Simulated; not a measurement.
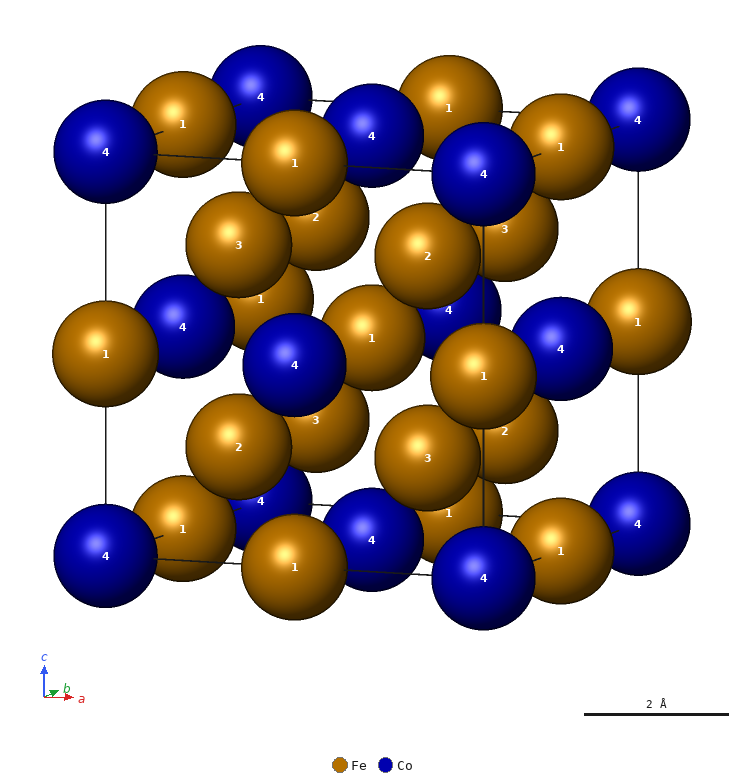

Fig. 1: The input geometry (spheres-only view of the cell 4 times as large as that of the calculation, set on its symmetry axes, seen slightly off an axis; atoms are numbered from 1 in the order of the input).

## Geometry relaxation of Fe$_{3}$Co (part 1 of 2)

System: Fe$_{3}$Co (Fm-3m, 4 atoms in the cell).
Method: DFT, PBE, plane waves, PAW, spin-polarised.

The structure was made by a generator, so it may or may not be a known phase. Some settings of this run were made unusual or wrong on purpose. Figures and captions count atoms from 1; the log counts them from 0 in places.

### What the program printed
```
The last accepted step is kept in [file] (removed where the run ends without a failure and the disk answers)
Engine: dft, x86_64-unknown-linux-gnu
Pseudopotentials: kind: paw
Pseudopotential: Fe, paw, valence charge 16, recommended cutoff 420 eV (normal), Fe.paw
Pseudopotential: Co, paw, valence charge 17, recommended cutoff 420 eV (normal), Co.paw
Functional definition: PBE
  parameter kappa = 0.804
  parameter beta = 0.06672455060314922
  exchange = pbe_x(kappa = kappa, mu = beta*pi^2/3)
  correlation = pbe_c(beta = beta)
Crystal: 4 atoms, lattice volume = 46.185 Å³
Basis set: ecut = 420 eV, 893 PW (Γ), exchange–correlation on 54×54×54 points (8 copies of the dense FFT grid, shifted against one another)
Bands: 46, of which v1, the nominal top of the filled ones, is band 33 counted from 1 (32 counted from 0)
Symmetry: 48 space group operations
Space group: Fm-3m (ITA 225), of the structure as read, at distance tolerance 3.6e-5 Å
Magnetic group: BNS 225.116 (UNI 1618), of the structure as read, at distance tolerance 3.6e-5 Å
k-points: 1
Non-local potential: Fe, projectors of the file, l = 0: 3, l = 1: 2, l = 2: 3, l = 3: 1
Non-local potential: Co, projectors of the file, l = 0: 3, l = 1: 2, l = 2: 3, l = 3: 1
PAW form: soft (Blöchl's): semilocal exchange-correlation on the pseudo side does not see the compensation charge
PAW one-centre angular grid: Fe, 590 points (default); XC on 64 Gauss nodes
PAW one-centre angular grid: Co, 590 points (default); XC on 64 Gauss nodes
Initial density: superposition of atomic densities (chi_scale 0.1, normalization cell)
Starting moments: Σ|m| = 10.46 μB on 4 of 4 sites
Initial wavefunctions: pseudopotential atomic-orbital guess
Functional: x = pbe(κ = 0.804, μ = 0.2195149727645171), c = pbe(β = 0.06672455060314922)
iter 1 solved again at ethr=1.64e-3 eV; its pass at ethr=3.10e-3 eV (dr2=1.07e0 eV) is discarded
SCF iter   1: F=—  HF=-18562.731528 eV  |F-HF|=—  |Δ(HF+E_count)|=         —  Δρ=6.81e-2 (↑2.87e-2 ↓6.81e-2)  dr2=1.07e0  dr2_m=6.73e-1  M=9.000 μB ∫|m|=9.479 μB  β_m=0.30  ethr=1.64e-3  ⟨swp⟩=1.0  Hψ=378  notcnv=0
Mixer restart at iter 1: flushing history
preconditioner: auto → none  [insulator: Δε(μ)=1.115 eV  Ē_g=8.333 eV  σ=0.200 eV  W_gap=1.00  n_scr=14 (ndim 8)  ℏωp=31.4 eV  f_vac=0.000  D(μ)=0.01/eV (n_scr^D=0)  ε∞_Penn≈15.2]
SCF iter   2: F=—  HF=-18565.123774 eV  |F-HF|=—  |Δ(HF+E_count)|=    2.39e0  Δρ=3.59e-2 (↑3.16e-2 ↓3.59e-2)  dr2=2.37e-1  dr2_m=3.53e-1  M=9.000 μB ∫|m|=9.522 μB  β_m=0.35  ethr=1.64e-3  ⟨swp⟩=2.0  Hψ=150  notcnv=0
SCF iter   3: F=—  HF=-18565.499993 eV  |F-HF|=—  |Δ(HF+E_count)|=         —  Δρ=4.41e-2 (↑2.40e-2 ↓4.41e-2)  dr2=8.41e-1  dr2_m=2.09e-1  M=8.999 μB ∫|m|=9.539 μB  β_m=1.00  ethr=3.64e-4  ⟨swp⟩=2.0  Hψ=186  notcnv=0  defer=6
Mixer restart at iter 3: flushing history
SCF iter   4: F=—  HF=-18574.161947 eV  |F-HF|=—  |Δ(HF+E_count)|=    8.66e0  Δρ=1.15e-1 (↑1.15e-1 ↓1.12e-1)  dr2=1.39e1  dr2_m=2.16e-1  M=9.000 μB ∫|m|=9.567 μB  β_m=0.35  ethr=7.69e-5  ⟨swp⟩=3.0  Hψ=216  notcnv=0  defer=6
SCF iter   5: F=—  HF=-18571.205026 eV  |F-HF|=—  |Δ(HF+E_count)|=    2.96e0  Δρ=4.37e-2 (↑3.44e-2 ↓4.37e-2)  dr2=1.48e0  dr2_m=3.08e-2  M=9.000 μB ∫|m|=9.623 μB  β_m=0.31  ethr=7.69e-5  ⟨swp⟩=3.0  Hψ=271  notcnv=0  defer=9
SCF iter   6: F=—  HF=-18570.809831 eV  |F-HF|=—  |Δ(HF+E_count)|=   3.95e-1  Δρ=1.56e-2 (↑1.06e-2 ↓1.56e-2)  dr2=2.18e-1  dr2_m=5.68e-3  M=8.998 μB ∫|m|=9.607 μB  β_m=0.28  ethr=7.69e-5  ⟨swp⟩=2.0  Hψ=194  notcnv=0  defer=6
SCF iter   7: F=—  HF=-18570.816411 eV  |F-HF|=—  |Δ(HF+E_count)|=   6.58e-3  Δρ=5.20e-3 (↑5.20e-3 ↓5.09e-3)  dr2=2.77e-2  dr2_m=1.58e-3  M=8.999 μB ∫|m|=9.616 μB  β_m=0.48  ethr=7.69e-5  ⟨swp⟩=2.0  Hψ=168  notcnv=0  defer=6
SCF iter   8: F=—  HF=-18570.871126 eV  |F-HF|=—  |Δ(HF+E_count)|=   5.47e-2  Δρ=1.95e-3 (↑1.95e-3 ↓1.34e-3)  dr2=4.05e-3  dr2_m=6.15e-5  M=8.999 μB ∫|m|=9.624 μB  β_m=0.37  ethr=4.27e-5  ⟨swp⟩=2.5  Hψ=141  notcnv=0  defer=6
SCF iter   9: F=—  HF=-18570.871377 eV  |F-HF|=—  |Δ(HF+E_count)|=   2.51e-4  Δρ=5.91e-4 (↑2.16e-4 ↓5.91e-4)  dr2=1.23e-4  dr2_m=4.59e-5  M=8.999 μB ∫|m|=9.622 μB  β_m=0.35  ethr=6.24e-6  ⟨swp⟩=2.0  Hψ=114  notcnv=0  defer=6
SCF iter  10: F=—  HF=-18570.871438 eV  |F-HF|=—  |Δ(HF+E_count)|=   6.12e-5  Δρ=3.55e-4 (↑2.25e-4 ↓3.55e-4)  dr2=2.06e-5  dr2_m=2.84e-5  M=8.999 μB ∫|m|=9.622 μB  β_m=0.68  ethr=1.89e-7  ⟨swp⟩=2.5  Hψ=124  notcnv=0  defer=6
SCF iter  11: F=—  HF=-18570.871543 eV  |F-HF|=—  |Δ(HF+E_count)|=   1.05e-4  Δρ=1.09e-4 (↑5.79e-5 ↓1.09e-4)  dr2=1.08e-5  dr2_m=5.38e-7  M=8.999 μB ∫|m|=9.622 μB  β_m=0.68  ethr=3.17e-8  ⟨swp⟩=2.0  Hψ=149  notcnv=0  defer=6
SCF iter  12: F=—  HF=-18570.871545 eV  |F-HF|=—  |Δ(HF+E_count)|=   1.61e-6  Δρ=3.22e-5 (↑1.69e-5 ↓3.22e-5)  dr2=8.27e-7  dr2_m=7.14e-8  M=8.999 μB ∫|m|=9.622 μB  β_m=0.84  ethr=1.66e-8  ⟨swp⟩=1.5  Hψ=94  notcnv=0  defer=6
SCF iter  13: F=—  HF=-18573.438618 eV  |F-HF|=—  |Δ(HF+E_count)|=         —  Δρ=2.40e-1 (↑2.32e-1 ↓2.40e-1)  dr2=6.33e-2  dr2_m=2.36e1  M=5.000 μB ∫|m|=8.012 μB  β_m=1.00  ethr=1.27e-9  ⟨swp⟩=2.0  Hψ=100  notcnv=0  defer=6
Mixer restart at iter 13: flushing history
SCF iter  14: F=—  HF=-18569.638606 eV  |F-HF|=—  |Δ(HF+E_count)|=    3.80e0  Δρ=3.74e-2 (↑3.04e-2 ↓3.74e-2)  dr2=6.26e-2  dr2_m=4.49e-1  M=5.011 μB ∫|m|=6.996 μB  β_m=0.84  ethr=7.69e-5  ⟨swp⟩=4.0  Hψ=216  notcnv=0  defer=6
SCF iter  15: F=—  HF=-18571.947091 eV  |F-HF|=—  |Δ(HF+E_count)|=         —  Δρ=2.00e-1 (↑1.91e-1 ↓2.00e-1)  dr2=4.86e-1  dr2_m=1.61e1  M=8.849 μB ∫|m|=9.264 μB  β_m=0.84  ethr=7.69e-5  ⟨swp⟩=2.0  Hψ=194  notcnv=0  defer=6
Mixer restart at iter 15: flushing history
SCF iter  16: F=—  HF=-18571.510476 eV  |F-HF|=—  |Δ(HF+E_count)|=   4.37e-1  Δρ=7.80e-2 (↑7.44e-2 ↓7.80e-2)  dr2=4.93e0  dr2_m=1.15e0  M=8.975 μB ∫|m|=9.468 μB  β_m=0.92  ethr=7.69e-5  ⟨swp⟩=3.5  Hψ=234  notcnv=0  defer=6
SCF iter  17: F=—  HF=-18578.657376 eV  |F-HF|=—  |Δ(HF+E_count)|=    7.15e0  Δρ=2.53e-1 (↑1.80e-1 ↓2.53e-1)  dr2=7.43e1  dr2_m=9.39e-1  M=8.407 μB ∫|m|=8.964 μB  β_m=0.58  ethr=7.69e-5  ⟨swp⟩=4.0  Hψ=321  notcnv=0  defer=8  recentre
SCF iter  18: F=—  HF=-18570.883725 eV  |F-HF|=—  |Δ(HF+E_count)|=    7.77e0  Δρ=1.38e-2 (↑3.34e-3 ↓1.38e-2)  dr2=7.33e-2  dr2_m=1.97e-2  M=8.999 μB ∫|m|=9.579 μB  β_m=0.49  ethr=7.69e-5  ⟨swp⟩=4.0  Hψ=298  notcnv=0  defer=6
SCF iter  19: F=—  HF=-18570.872720 eV  |F-HF|=—  |Δ(HF+E_count)|=   1.10e-2  Δρ=5.17e-3 (↑5.17e-3 ↓4.85e-3)  dr2=5.65e-3  dr2_m=8.26e-3  M=8.999 μB ∫|m|=9.592 μB  β_m=0.40  ethr=7.69e-5  ⟨swp⟩=2.5  Hψ=172  notcnv=0  defer=6
SCF iter  20: F=—  HF=-18570.870725 eV  |F-HF|=—  |Δ(HF+E_count)|=   2.00e-3  Δρ=3.75e-3 (↑3.36e-3 ↓3.75e-3)  dr2=1.59e-3  dr2_m=4.94e-3  M=8.999 μB ∫|m|=9.597 μB  β_m=0.70  ethr=8.69e-6  ⟨swp⟩=2.0  Hψ=150  notcnv=0  defer=6
SCF iter  21: F=—  HF=-18570.874001 eV  |F-HF|=—  |Δ(HF+E_count)|=   3.28e-3  Δρ=4.45e-3 (↑1.97e-3 ↓4.45e-3)  dr2=1.26e-2  dr2_m=1.03e-3  M=8.999 μB ∫|m|=9.607 μB  β_m=0.51  ethr=2.44e-6  ⟨swp⟩=2.0  Hψ=158  notcnv=0  defer=6
SCF iter  22: F=—  HF=-18570.871572 eV  |F-HF|=—  |Δ(HF+E_count)|=   2.43e-3  Δρ=1.14e-3 (↑9.20e-4 ↓1.14e-3)  dr2=8.13e-5  dr2_m=4.19e-4  M=8.999 μB ∫|m|=9.624 μB  β_m=0.72  ethr=2.44e-6  ⟨swp⟩=2.0  Hψ=159  notcnv=0  defer=6
SCF iter  23: F=—  HF=-18570.871553 eV  |F-HF|=—  |Δ(HF+E_count)|=   1.88e-5  Δρ=6.11e-4 (↑5.08e-4 ↓6.11e-4)  dr2=1.80e-5  dr2_m=1.26e-4  M=8.999 μB ∫|m|=9.623 μB  β_m=0.86  ethr=1.25e-7  ⟨swp⟩=2.0  Hψ=109  notcnv=0  defer=6
SCF iter  24: F=—  HF=-18570.871546 eV  |F-HF|=—  |Δ(HF+E_count)|=   7.25e-6  Δρ=8.00e-5 (↑3.49e-5 ↓8.00e-5)  dr2=4.23e-6  dr2_m=2.75e-7  M=8.999 μB ∫|m|=9.622 μB  β_m=0.83  ethr=2.77e-8  ⟨swp⟩=2.0  Hψ=141  notcnv=0  defer=6
SCF iter  25: F=—  HF=-18570.871545 eV  |F-HF|=—  |Δ(HF+E_count)|=         —  Δρ=1.93e-5 (↑1.26e-5 ↓1.93e-5)  dr2=3.77e-7  dr2_m=1.15e-8  M=8.999 μB ∫|m|=9.622 μB  ethr=6.51e-9  ⟨swp⟩=1.5  Hψ=107  notcnv=0  defer=6
Mixer restart at iter 25: flushing history
SCF iter  26: F=—  HF=-18570.871545 eV  |F-HF|=—  |Δ(HF+E_count)|=         —  Δρ=3.60e-6 (↑2.94e-6 ↓3.60e-6)  dr2=8.47e-9  dr2_m=2.43e-9  M=8.999 μB ∫|m|=9.622 μB  β_m=0.83  ethr=1.27e-9  ⟨swp⟩=3.0  Hψ=234  notcnv=0  defer=6
SCF iter  27: F=—  HF=-18570.871545 eV  |F-HF|=—  |Δ(HF+E_count)|=   1.33e-8  Δρ=9.07e-6 (↑6.38e-6 ↓9.07e-6)  dr2=9.35e-8  dr2_m=1.16e-9  M=8.999 μB ∫|m|=9.622 μB  β_m=0.83  ethr=1.30e-11  ⟨swp⟩=2.0  Hψ=171  notcnv=0  defer=6
SCF iter  28: F=-18570.871545 eV  HF=-18570.871545 eV  |F-HF|=2.20e-8  |Δ(HF+E_count)|=   8.56e-9  Δρ=5.81e-6 (↑1.64e-6 ↓5.81e-6)  dr2=2.28e-8  dr2_m=2.14e-9  M=8.999 μB ∫|m|=9.622 μB  ethr=1.30e-11  ⟨swp⟩=6.0  Hψ=391  notcnv=0
SCF 1 converged in 28 iterations: F = -18570.871545 eV  dr2 = 2.28e-8
  greatest PAW one-centre occupation: 1.004 electrons in one spin orbital (limit 2), on the Fe atom at site 2 (counted from 0), in its partial waves of l = 1
relax step   1: F+E_penalty+E_count = -18570.87154503 eV  Δ(F+E_penalty+E_count) = +0.000e0 eV  max|allowed force component| = 2.989e-26 eV/Å  Δτ_max = 0.0000 Å  P = -14.696 GPa  Ω = 46.185 Å³  (28 SCF iters, dr2 threshold 1.00e-7 eV, accepted)
Crystal: 4 atoms, lattice volume = 44.022 Å³
Basis set: ecut = 420 eV, 869 PW (Γ), exchange–correlation on 54×54×54 points (8 copies of the dense FFT grid, shifted against one another)
Initial density: handed on by an earlier stage of this run
Starting moments: Σ|m| = 10.46 μB on 4 of 4 sites; this step starts from the density that it was given
Initial wavefunctions: those handed on with the density
iter 1 solved again at ethr=3.82e-5 eV; its pass at ethr=3.10e-3 eV (dr2=2.48e-2 eV) is discarded
SCF iter   1: F=—  HF=-18571.002042 eV  |F-HF|=—  |Δ(HF+E_count)|=         —  Δρ=6.60e-3 (↑4.71e-3 ↓6.60e-3)  dr2=2.60e-2  dr2_m=4.06e-3  M=8.997 μB ∫|m|=9.555 μB  β_m=0.30  ethr=3.82e-5  ⟨swp⟩=2.0  Hψ=376  notcnv=0
preconditioner: auto → none  [insulator: Δε(μ)=0.920 eV  Ē_g=9.327 eV  σ=0.200 eV  W_gap=1.00  n_scr=14 (ndim 8)  ℏωp=32.2 eV  f_vac=0.000  D(μ)=0.07/eV (n_scr^D=0)  ε∞_Penn≈12.9]
SCF iter   2: F=—  HF=-18570.996239 eV  |F-HF|=—  |Δ(HF+E_count)|=   5.80e-3  Δρ=2.79e-3 (↑2.79e-3 ↓1.67e-3)  dr2=1.75e-3  dr2_m=1.13e-3  M=8.997 μB ∫|m|=9.556 μB  β_m=0.29  ethr=3.82e-5  ⟨swp⟩=2.0  Hψ=120  notcnv=0
SCF iter   3: F=—  HF=-18571.001666 eV  |F-HF|=—  |Δ(HF+E_count)|=   5.43e-3  Δρ=1.81e-3 (↑1.39e-3 ↓1.81e-3)  dr2=4.96e-4  dr2_m=8.53e-4  M=8.998 μB ∫|m|=9.559 μB  β_m=0.40  ethr=2.69e-6  ⟨swp⟩=2.0  Hψ=134  notcnv=0
SCF iter   4: F=—  HF=-18571.006826 eV  |F-HF|=—  |Δ(HF+E_count)|=   5.16e-3  Δρ=1.28e-3 (↑1.28e-3 ↓8.53e-4)  dr2=4.74e-4  dr2_m=2.49e-4  M=8.997 μB ∫|m|=9.560 μB  β_m=0.49  ethr=7.63e-7  ⟨swp⟩=2.5  Hψ=163  notcnv=0
SCF iter   5: F=—  HF=-18571.010654 eV  |F-HF|=—  |Δ(HF+E_count)|=   3.83e-3  Δρ=4.71e-4 (↑4.52e-4 ↓4.71e-4)  dr2=2.28e-4  dr2_m=1.82e-5  M=8.997 μB ∫|m|=9.564 μB  β_m=0.62  ethr=7.29e-7  ⟨swp⟩=2.0  Hψ=141  notcnv=0
SCF iter   6: F=—  HF=-18571.010934 eV  |F-HF|=—  |Δ(HF+E_count)|=   2.80e-4  Δρ=6.55e-4 (↑6.34e-4 ↓6.55e-4)  dr2=5.93e-4  dr2_m=4.84e-6  M=8.998 μB ∫|m|=9.565 μB  β_m=0.62  ethr=3.51e-7  ⟨swp⟩=2.0  Hψ=151  notcnv=0
SCF iter   7: F=—  HF=-18571.010887 eV  |F-HF|=—  |Δ(HF+E_count)|=   4.69e-5  Δρ=6.75e-5 (↑2.27e-5 ↓6.75e-5)  dr2=2.28e-6  dr2_m=5.11e-7  M=8.998 μB ∫|m|=9.565 μB  β_m=0.67  ethr=3.51e-7  ⟨swp⟩=2.0  Hψ=151  notcnv=0
SCF iter   8: F=—  HF=-18571.010886 eV  |F-HF|=—  |Δ(HF+E_count)|=   3.56e-7  Δρ=2.14e-5 (↑1.13e-5 ↓2.14e-5)  dr2=3.29e-7  dr2_m=3.42e-8  M=8.998 μB ∫|m|=9.565 μB  β_m=0.70  ethr=3.50e-9  ⟨swp⟩=2.0  Hψ=111  notcnv=0
SCF iter   9: F=-18571.010887 eV  HF=-18571.010887 eV  |F-HF|=6.05e-8  |Δ(HF+E_count)|=   1.80e-7  Δρ=1.03e-5 (↑3.75e-6 ↓1.03e-5)  dr2=6.82e-8  dr2_m=6.32e-9  M=8.998 μB ∫|m|=9.565 μB  ethr=5.06e-10  ⟨swp⟩=3.5  Hψ=400  notcnv=0
SCF 2 converged in 9 iterations: F = -18571.010887 eV  dr2 = 6.82e-8
[... from here on the iterations of each SCF are left out, up to the last one ...]
relax step   2: F+E_penalty+E_count = -18571.01088655 eV  Δ(F+E_penalty+E_count) = -1.393e-1 eV  max|allowed force component| = 7.232e-25 eV/Å  Δτ_max = 0.0000 Å  P = -4.992 GPa  Ω = 44.022 Å³  energy of the carried Pulay correction = +3.307e-3 eV  (9 SCF iters, dr2 threshold 4.00e-7 eV, accepted)
Crystal: 4 atoms, lattice volume = 42.986 Å³
preconditioner: auto → none  [insulator: Δε(μ)=0.874 eV  Ē_g=9.511 eV  σ=0.200 eV  W_gap=1.00  n_scr=14 (ndim 8)  ℏωp=32.5 eV  f_vac=0.000  D(μ)=0.12/eV (n_scr^D=0)  ε∞_Penn≈12.7]
SCF 3 converged in 11 iterations: F = -18571.026726 eV  dr2 = 1.05e-8
relax step   3: F+E_penalty+E_count = -18571.02672575 eV  Δ(F+E_penalty+E_count) = -1.584e-2 eV  max|allowed force component| = 1.172e-24 eV/Å  Δτ_max = 0.0000 Å  P = +0.731 GPa  Ω = 42.986 Å³  energy of the carried Pulay correction = +4.948e-3 eV  (11 SCF iters, dr2 threshold 4.00e-7 eV, accepted)
Crystal: 4 atoms, lattice volume = 43.110 Å³
preconditioner: auto → none  [insulator: Δε(μ)=0.890 eV  Ē_g=9.552 eV  σ=0.200 eV  W_gap=1.00  n_scr=14 (ndim 8)  ℏωp=32.5 eV  f_vac=0.000  D(μ)=0.10/eV (n_scr^D=0)  ε∞_Penn≈12.6]
SCF 4 converged in 9 iterations: F = -18571.026810 eV  dr2 = 8.50e-8
relax step   4: F+E_penalty+E_count = -18571.02680971 eV  Δ(F+E_penalty+E_count) = -8.396e-5 eV  max|allowed force component| = 8.046e-25 eV/Å  Δτ_max = 0.0000 Å  P = +0.002 GPa  Ω = 43.110 Å³  energy of the carried Pulay correction = +4.749e-3 eV  (9 SCF iters, dr2 threshold 4.00e-7 eV, accepted)
Initial wavefunctions: pseudopotential atomic-orbital guess (no wavefunctions were taken with the density)
preconditioner: auto → none  [insulator: Δε(μ)=0.889 eV  Ē_g=9.544 eV  σ=0.200 eV  W_gap=1.00  n_scr=14 (ndim 8)  ℏωp=32.5 eV  f_vac=0.000  D(μ)=0.10/eV (n_scr^D=0)  ε∞_Penn≈12.6]
SCF 5 converged in 25 iterations: F = -18571.025756 eV  dr2 = 1.53e-14
relax step   5: F+E_penalty+E_count = -18571.02575611 eV  Δ(F+E_penalty+E_count) = +1.054e-3 eV  max|allowed force component| = 1.531e-26 eV/Å  Δτ_max = 0.0000 Å  P = -0.138 GPa  Ω = 43.110 Å³  stress off target by 1.38e-1 GPa  SCF on the basis re-selected at this cell (its energy is not comparable with the rows above)  (25 SCF iters)
basis re-selected at this cell: Δ(F+E_penalty+E_count) = +1.054e-3 eV, ΔP = -0.139 GPa vs the last step (what re-selecting the basis moved, of the pressure what is left beyond the Pulay correction that the steps carried, after the strain that the cell walked since its last selection, with what the two solves' SCF thresholds leave and, on support functions, any second-order correction that the steps lacked; it is no measure of the basis error at this ecutwfc). This SCF's stress stands 1.38e-1 GPa from its target on what of the cell is left free (relax.cell.stress_tol is 1.00e-2 GPa) and its largest allowed force component is 1.53e-26 eV/Å (relax.f_tol is 1.00e-3 eV/Å): not within both, so this SCF does not close the relaxation
Crystal: 4 atoms, lattice volume = 43.087 Å³
preconditioner: auto → none  [insulator: Δε(μ)=0.887 eV  Ē_g=9.548 eV  σ=0.200 eV  W_gap=1.00  n_scr=14 (ndim 8)  ℏωp=32.5 eV  f_vac=0.000  D(μ)=0.10/eV (n_scr^D=0)  ε∞_Penn≈12.6]
SCF 6 converged in 7 iterations: F = -18571.025781 eV  dr2 = 3.06e-8
relax step   6: F+E_penalty+E_count = -18571.02578126 eV  Δ(F+E_penalty+E_count) = -2.515e-5 eV  max|allowed force component| = 6.355e-26 eV/Å  Δτ_max = 0.0000 Å  P = -0.000 GPa  Ω = 43.087 Å³  energy of the carried Pulay correction = +1.500e-5 eV  (7 SCF iters, dr2 threshold 4.75e-8 eV, accepted)
iter 1 solved again at ethr=4.71e-8 eV; its pass at ethr=3.10e-3 eV (dr2=3.06e-5 eV) is discarded
```

The run behind this (4 atoms in its input) needed 18 s of wall time on 4 threads of AMD EPYC (Zen 3), with a peak memory of 0.36 GiB. Command: `dft run input.yaml --threads 4 --pin off --max-ram 8192MiB --backend cpu --events-out ev --progress --plain --runs-dir out`. The host was shared, and the program was a development build.
